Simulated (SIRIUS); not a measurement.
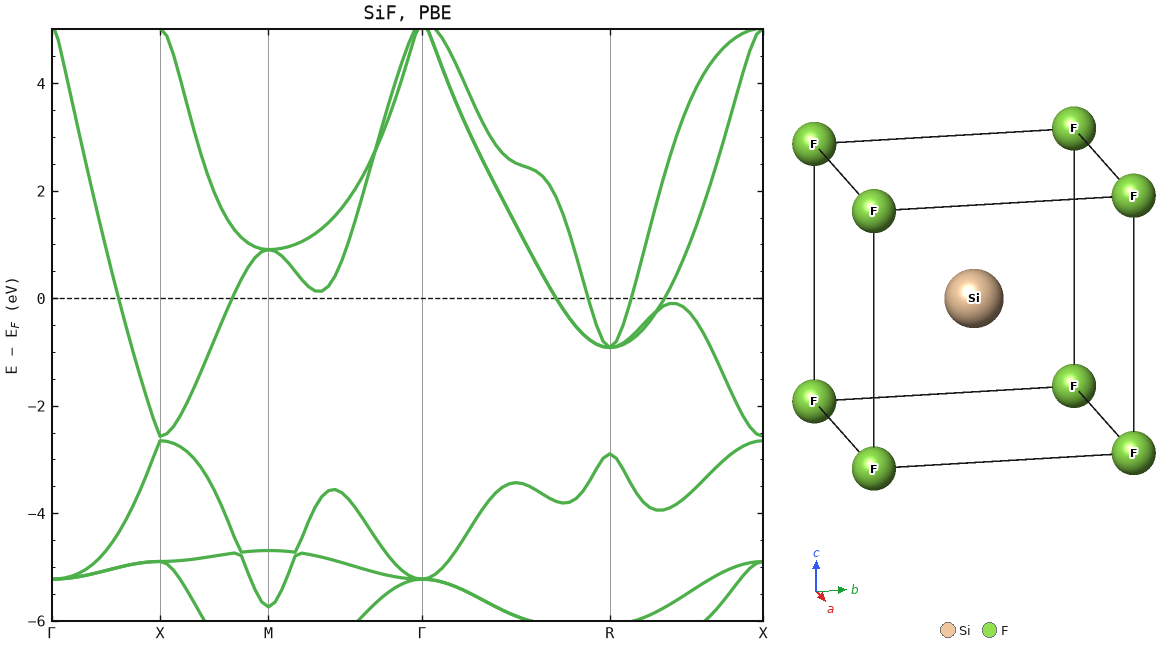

Band structure, beside the structure. Energies are counted from the Fermi level.

Calculation on CsCl-type SiF, space group Pm-3m (No. 221), 2 atoms in the cell; cubic a = 3.029 Å.

Method: PBE, all-electron FP-LAPW, no spin polarisation, no spin-orbit coupling, 9×9×9 k mesh, Fermi-Dirac smearing of 0.05 eV (SIRIUS).

> Is there a gap at the Fermi level?

A metal: 3 bands cross the Fermi level along this path.

> Which levels at M lie nearest to the Fermi level?

At M the nearest levels lie 4.70 eV below and 0.90 eV above the Fermi level.

An odd number of electrons without spin polarisation forces a metal. The cell was built by a generator and needn't be a form met in nature.

Timing: the PBE band structure behind this (2 atoms in its input) took 88 s of wall time on one thread of Arm Neoverse V1. The host was shared with other jobs, which can slow a run.
